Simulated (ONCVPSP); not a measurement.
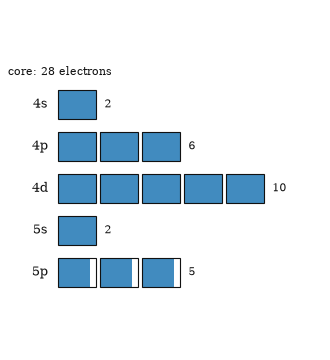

Fig. 1: The valence shells of the reference configuration: a box for each of the 2l + 1 orbitals, shaded by the share of the shell that is filled, with the electron count at the right.

# Pseudopotential generation, with input and output: I

Iodine (I, Z = 53), core [Ar] 3d10, reference valence 4s2 4p6 4d10 5s2 5p5, valence charge 25. Computed at this level: ONCV potential, PBE, scalar-relativistic, made with ONCVPSP 4.0.1.

## Input file
```
# ATOM AND REFERENCE CONFIGURATION
# atsym  z   nc   nv     iexc    psfile
  I 53.00    6    5        4      upf
#
#   n    l    f
    1    0    2.00
    2    0    2.00
    2    1    6.00
    3    0    2.00
    3    1    6.00
    3    2   10.00
    4    0    2.00
    4    1    6.00
    4    2   10.00
    5    0    2.00
    5    1    5.00
#
# PSEUDOPOTENTIAL AND OPTIMIZATION
# lmax
    2
#
#   l,   rc,      ep,       ncon, nbas, qcut
    0    1.25    0.00    4    8   12.20
    1    1.25    0.00    3    6   12.50
    2    1.05    0.00    4    8   17.80
#
# LOCAL POTENTIAL
# lloc, lpopt,  rc(5),   dvloc0
    2    5    1.05    0.00
#
# VANDERBILT-KLEINMAN-BYLANDER PROJECTORs
# l, nproj, debl
    0    2    2.30
    1    2    1.20
    2    0    2.50
#
# MODEL CORE CHARGE
# icmod, fcfact, rcfact
    2    0.25    1.00
#
# LOG DERIVATIVE ANALYSIS
# epsh1, epsh2, depsh
   -8.00    5.00    0.04
#
# OUTPUT GRID
# rlmax, drl
    6.00    0.01
#
# TEST CONFIGURATIONS
# ncnf
    4
# nvcnf
#   n    l    f
    5
    4    0    2.00
    4    1    6.00
    4    2   10.00
    5    0    2.00
    5    1    4.00
#
    5
    4    0    2.00
    4    1    6.00
    4    2   10.00
    5    0    2.00
    5    1    3.00
#
    5
    4    0    2.00
    4    1    6.00
    4    2   10.00
    5    0    2.00
    5    1    2.00
#
    5
    4    0    2.00
    4    1    6.00
    4    2   10.00
    5    0    1.00
    5    1    5.00
#
```

Hardware: 1 CPU thread, shared host.

Launched with:
```bash
oncvpsp.x < I.dat > I.out
```

## The program's output (extracts)
```
ONCVPSP  (Optimized Norm-Conservinng Vanderbilt PSeudopotential)
scalar-relativistic version 4.0.1

#   n    l    f        energy (Ha)
    1    0    2.00    -1.2121791E+03
    2    0    2.00    -1.8728461E+02
    2    1    6.00    -1.6808982E+02
    3    0    2.00    -3.7799889E+01
    3    1    6.00    -3.1580509E+01
    3    2   10.00    -2.2268858E+01
    4    0    2.00    -6.6367360E+00
    4    1    6.00    -4.6880850E+00
    4    2   10.00    -1.8477097E+00
    5    0    2.00    -6.3971309E-01
    5    1    5.00    -2.6040395E-01

Reference configufation results
  iterations    24
  all-electron total energy (Ha)   -7.11639687D+03

Begin loop to  construct optimized pseudo wave functions
and semi-local pseudopoentials for all angular momenta

Calculating optimized projector #   1

 for l=   0

    Fraction of norm inside rc  0.966297
    Optimizing pswf for qcut=  12.20 a_B^-1,  ecut=  74.46 Ha
    Residual kinetic energy error=  7.78D-08 Ha

    Energy error per electron        Cutoff
         Ha          eV             Ha
         0.01000     0.27211       37.79
         0.00100     0.02721       47.46
         0.00010     0.00272       55.48
         0.00001     0.00027       61.88

Calculating optimized projector #   2

 for l=   0

    Fraction of norm inside rc  0.111312
    Optimizing pswf for qcut=  12.20 a_B^-1,  ecut=  74.46 Ha
    Residual kinetic energy error=  1.29D-07 Ha

    Energy error per electron        Cutoff
         Ha          eV             Ha
         0.01000     0.27211       35.13
         0.00100     0.02721       46.67
         0.00010     0.00272       55.94
         0.00001     0.00027       63.25

Calculating optimized projector #   1

 for l=   1

    Fraction of norm inside rc  0.937581
    Optimizing pswf for qcut=  12.50 a_B^-1,  ecut=  78.17 Ha
    Residual kinetic energy error=  1.37D-07 Ha

    Energy error per electron        Cutoff
         Ha          eV             Ha
         0.01000     0.27211       22.61
         0.00100     0.02721       45.86
         0.00010     0.00272       57.35
         0.00001     0.00027       65.70

Calculating optimized projector #   2

 for l=   1

    Fraction of norm inside rc  0.054471
    Optimizing pswf for qcut=  12.50 a_B^-1,  ecut=  78.17 Ha
    Residual kinetic energy error=  5.20D-08 Ha

    Energy error per electron        Cutoff
         Ha          eV             Ha
         0.01000     0.27211       18.85
         0.00100     0.02721       32.16
         0.00010     0.00272       52.30
         0.00001     0.00027       62.43

Calculating optimized projector #   1

 for l=   2

    Fraction of norm inside rc  0.689912
    Optimizing pswf for qcut=  17.82 a_B^-1,  ecut= 158.69 Ha
    Residual kinetic energy error=  2.46D-08 Ha

    Energy error per electron        Cutoff
         Ha          eV             Ha
         0.01000     0.27211       48.28
         0.00100     0.02721       63.36
         0.00010     0.00272       79.90
         0.00001     0.00027       97.42

Construct Vanderbilt / Kleinmman-Bylander projectors

B matrix Hermiticity error, ll=   0
   1   2    1.5405E-03

  Orthonormal projector coefficients  2.1012E+01  2.5097E+00

B matrix Hermiticity error, ll=   1
   1   2    8.1980E-04

  Orthonormal projector coefficients  1.0299E+01  1.4196E+00

Model core correction analysis
  based on d2Exc/dn_idn_j

d2excae - all-electron derivatives

   -3.723195D-02   -3.432348D-02   -2.767557D-02   -3.248256D-03
   -1.914531D-03
   -3.432358D-02   -3.269597D-02   -2.760402D-02   -3.672836D-03
   -1.972173D-03
   -2.767572D-02   -2.760410D-02   -2.607376D-02   -6.343777D-03
   -3.166504D-03
   -3.248217D-03   -3.672740D-03   -6.343568D-03   -2.411258D-02
   -1.946481D-02
   -1.914546D-03   -1.972163D-03   -3.166443D-03   -1.946472D-02
   -2.014097D-02

d2excps - pseudofunction derivatives with no core correction

   -4.242061D-02   -3.808295D-02   -3.001621D-02   -4.136787D-03
   -2.373125D-03
   -3.808317D-02   -3.564534D-02   -2.990877D-02   -4.315288D-03
   -2.315851D-03
   -3.001648D-02   -2.990886D-02   -2.794054D-02   -6.650583D-03
   -3.368258D-03
   -4.136697D-03   -4.315216D-03   -6.650379D-03   -2.422548D-02
   -1.952447D-02
   -2.373169D-03   -2.315852D-03   -3.368201D-03   -1.952438D-02
   -2.017299D-02

rms 2nd derivative error    1.921536E-03

amplitude prefactor, scale prefactor
   10.4640    1.1727

d2excps - pseudofunction derivatives with core correction

   -3.483184D-02   -3.307280D-02   -2.780608D-02   -3.029365D-03
   -1.819806D-03
   -3.307284D-02   -3.222551D-02   -2.833499D-02   -3.558765D-03
   -1.930054D-03
   -2.780617D-02   -2.833503D-02   -2.719937D-02   -6.284107D-03
   -3.177134D-03
   -3.029315D-03   -3.558667D-03   -6.283899D-03   -2.407579D-02
   -1.944781D-02
   -1.819813D-03   -1.930042D-03   -3.177075D-03   -1.944772D-02
   -2.013323D-02

rms 2nd derivative error    6.821359E-04

Pseudoatom total energy -298.278541

Diagnostic tests using Vanderbilt-Kleinman-Bylander pseudopotentials
  1 or more projectors used as specified by nproj input data

   l    rcore       rmatch      e in        delta e   norm test  slope test

   0   1.2528876   1.2909280  -6.6367360   0.0000183   1.0003457   1.0003171
   0   1.2528876   1.2909280  -0.6397131   0.0000203   1.0000801   1.0000581

   1   1.2528876   1.2909280  -4.6880850   0.0000046   1.0002872   1.0002902
   1   1.2528876   1.2909280  -0.2604040   0.0000247   1.0001085   1.0000786

   2   1.0533451   1.0853269  -1.8477097  -0.0000318   0.9999959   1.0000381

 Testing for bound ghosts
   n   l    E NL Schr. Eq   E Basis Diag.   E Cutoff

   1   0       -6.636718       -6.636718    168.85
   2   0       -0.639693       -0.600445    168.85

   2   1       -4.688080       -4.688076     99.76
   3   1       -0.260379       -0.149446     99.76

 Testing for highly-localized positive-energy ghosts
       l    <radius>/rc     E Basis Diag.   E Cutoff

       0        0.992454       15.486440    168.85  WARNING - GHOST(+)

Test configuration 0

   n   l     f        eae           eps        diff
   1   0  2.0000-1212.17912322
   2   0  2.0000 -187.28460533
   2   1  6.0000 -168.08982013
   3   0  2.0000  -37.79988861
   3   1  6.0000  -31.58050856
   3   2 10.0000  -22.26885795
   4   0  2.0000   -6.63673599   -6.63671766    1.83D-05
   4   1  6.0000   -4.68808496   -4.68808032    4.63D-06
   4   2 10.0000   -1.84770970   -1.84774153   -3.18D-05
   5   0  2.0000   -0.63971309   -0.63969281    2.03D-05
   5   1  5.0000   -0.26040395   -0.26037923    2.47D-05

    Total energies and differences
      AE_ref= -7.11639687D+03  AE_tst= -7.11639687D+03  dif=  0.00D+00
      PS_ref= -2.98278541D+02  PS_tst= -2.98278541D+02  dif= -5.68D-14
      PSP excitation error=  5.68D-14

Test configuration 1

   n   l     f        eae           eps        diff
   1   0  2.0000-1212.53510118
   2   0  2.0000 -187.63889398
   2   1  6.0000 -168.44431142
   3   0  2.0000  -38.15327342
   3   1  6.0000  -31.93391085
   3   2 10.0000  -22.62227744
   4   0  2.0000   -6.98832530   -6.98841008   -8.48D-05
   4   1  6.0000   -5.03946913   -5.03950493   -3.58D-05
   4   2 10.0000   -2.19812760   -2.19813117   -3.57D-06
   5   0  2.0000   -0.96468162   -0.96465989    2.17D-05
   5   1  4.0000   -0.56407253   -0.56403986    3.27D-05

    Total energies and differences
      AE_ref= -7.11639687D+03  AE_tst= -7.11598780D+03  dif=  4.09D-01
      PS_ref= -2.98278541D+02  PS_tst= -2.97869389D+02  dif=  4.09D-01
      PSP excitation error= -8.42D-05

Test configuration 2

   n   l     f        eae           eps        diff
   1   0  2.0000-1212.94163381
   2   0  2.0000 -188.04228087
   2   1  6.0000 -168.84806038
   3   0  2.0000  -38.55495309
   3   1  6.0000  -32.33562081
   3   2 10.0000  -23.02402976
   4   0  2.0000   -7.38650069   -7.38680582   -3.05D-04
   4   1  6.0000   -5.43720523   -5.43733400   -1.29D-04
   4   2 10.0000   -2.59398567   -2.59394529    4.04D-05
   5   0  2.0000   -1.32312434   -1.32311480    9.54D-06
   5   1  3.0000   -0.89966770   -0.89963410    3.36D-05

    Total energies and differences
      AE_ref= -7.11639687D+03  AE_tst= -7.11525846D+03  dif=  1.14D+00
      PS_ref= -2.98278541D+02  PS_tst= -2.97139876D+02  dif=  1.14D+00
      PSP excitation error= -2.52D-04

Test configuration 3

   n   l     f        eae           eps        diff
   1   0  2.0000-1213.39139915
   2   0  2.0000 -188.48727061
   2   1  6.0000 -169.29358926
   3   0  2.0000  -38.99731861
   3   1  6.0000  -32.77803069
   3   2 10.0000  -23.46651357
   4   0  2.0000   -7.82340321   -7.82406704   -6.64D-04
   4   1  6.0000   -5.87338758   -5.87367339   -2.86D-04
   4   2 10.0000   -3.02725608   -3.02715766    9.84D-05
   5   0  2.0000   -1.70752607   -1.70754975   -2.37D-05
   5   1  2.0000   -1.26029889   -1.26027715    2.17D-05

    Total energies and differences
      AE_ref= -7.11639687D+03  AE_tst= -7.11418064D+03  dif=  2.22D+00
      PS_ref= -2.98278541D+02  PS_tst= -2.96061793D+02  dif=  2.22D+00
      PSP excitation error= -5.21D-04

Test configuration 4

   n   l     f        eae           eps        diff
   1   0  2.0000-1212.58739042
   2   0  2.0000 -187.69053585
   2   1  6.0000 -168.49571052
   3   0  2.0000  -38.20567518
   3   1  6.0000  -31.98627095
   3   2 10.0000  -22.67461437
   4   0  2.0000   -7.03974254   -7.04010313   -3.61D-04
   4   1  6.0000   -5.09041391   -5.09056599   -1.52D-04
   4   2 10.0000   -2.24700566   -2.24698289    2.28D-05
   5   0  1.0000   -0.99220451   -0.99221275   -8.23D-06
   5   1  5.0000   -0.58580080   -0.58577696    2.38D-05

    Total energies and differences
      AE_ref= -7.11639687D+03  AE_tst= -7.11558430D+03  dif=  8.13D-01
      PS_ref= -2.98278541D+02  PS_tst= -2.97465837D+02  dif=  8.13D-01
      PSP excitation error= -1.30D-04
```

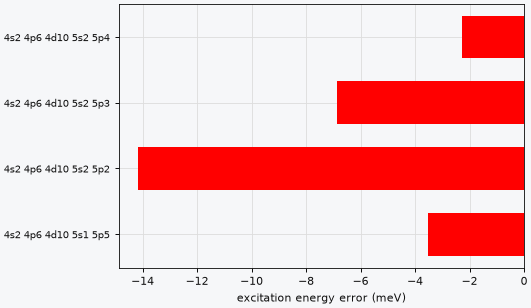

Fig. 2: Errors, all-electron minus pseudo, of the energies of valence configurations relative to the unpolarised reference 4s2 4p6 4d10 5s2 5p5.

- Worst configuration: 4s2 4p6 4d10 5s2 5p2 (charge +3): the error is -14 meV on an all-electron energy of +60.31 eV relative to the reference, or 0.024 %.
- Configurations within 10 meV and within 50 meV: 3 and 4 of 4.

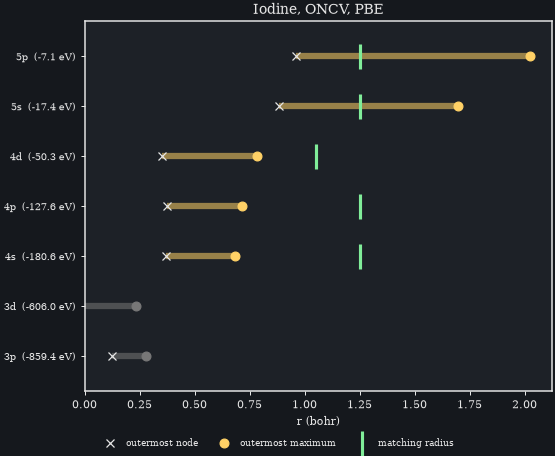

Fig. 3: Outer shells of the all-electron reference atom: each bar runs from the outermost node (or the nucleus) to the outermost maximum of u(r); the tick is the radius chosen for the pseudo-wave. Shells without a tick have no pseudo-wave of their own. Levels, nodes and maxima are from ld1.x, scalar-relativistic.

- Radii against the shells: 4s: 1.25 bohr, outside the maximum; 4p: 1.25 bohr, outside the maximum; 4d: 1.05 bohr, outside the maximum; 5s: 1.25 bohr, between node and maximum; 5p: 1.25 bohr, between node and maximum.

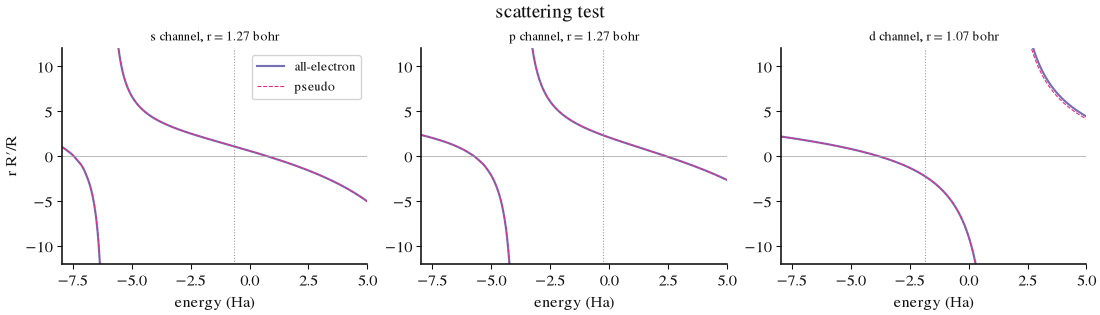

Fig. 4: Logarithmic derivatives r R′/R at the test radius against energy, all-electron atom (solid) and pseudo-atom (dashed). Here R(r) is the radial function. The dotted line marks the reference energy of the channel. Not drawn: f: not judged.

- Poles, where the radial function vanishes at the test radius: s: all-electron at -6.0 Ha, pseudo at -6.0 Ha; p: all-electron at -3.8 Ha, pseudo at -3.8 Ha; d: all-electron at 1.4 Ha, pseudo at 1.3 Ha.
- Zeros of the logarithmic derivative: s: all-electron -7.4 and 0.8 Ha, pseudo -7.4 and 0.8 Ha; p: all-electron -5.7 and 2.4 Ha, pseudo -5.7 and 2.4 Ha; d: all-electron -3.8 Ha, pseudo -3.8 Ha.
- Ghost states: the plot shows none: pseudo and all-electron curves have the same branches in all channels drawn. The separate test gives: no bound ghost flagged; no localised positive-energy state flagged (flags above 300 eV left out).

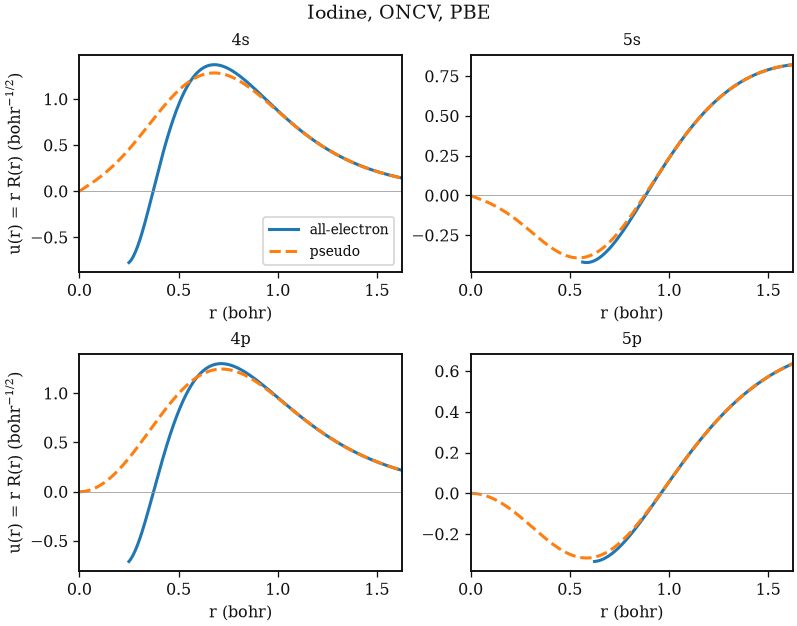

Fig. 5: All-electron valence functions (solid) with their pseudo partners (dashed). The innermost oscillations of some all-electron curves aren't drawn. Reference configuration 4s2 4p6 4d10 5s2 5p5.

- Matching radii: 4s at 1.25 bohr; 5s at 1.25 bohr; 4p at 1.25 bohr; 5p at 1.25 bohr. The curves merge smoothly, so the plot gives these only roughly.
- Nodes of the pseudo-waves: 4s has no node; 5s has a node at about 0.9 bohr; 4p has no node; 5p has a node at about 1.0 bohr. A node in 5s and 5p is expected, since a lower shell of the same l is also in the valence and the two must stay orthogonal.

## Key numbers

- outcome: generated
- cutoffs needed: 63 Ha and 80 Ha (the cutoffs at which the residual kinetic energy of the hardest occupied pseudo-wave falls to 1 and 0.1 mHa per electron)
- ghost test: no bound ghost flagged; no localised positive-energy state flagged (flags above 300 eV left out)
- largest excitation error: -14 meV (all-electron minus pseudo) for 4s2 4p6 4d10 5s2 5p2, out of 4 test configurations
- rms error of d²Exc/dni dnj: 1.92 mHa without and 0.68 mHa with the model core
- range over which the phases arctan(r R′/R) at the test radius agree within 0.05 rad (a looser test near the poles than one of phase shifts): s: over the whole range computed; p: over the whole range computed; d: over the whole range computed; f: not judged, local potential alone
- wall time: 12 s (CPU time 7.5 s; the host was busy)
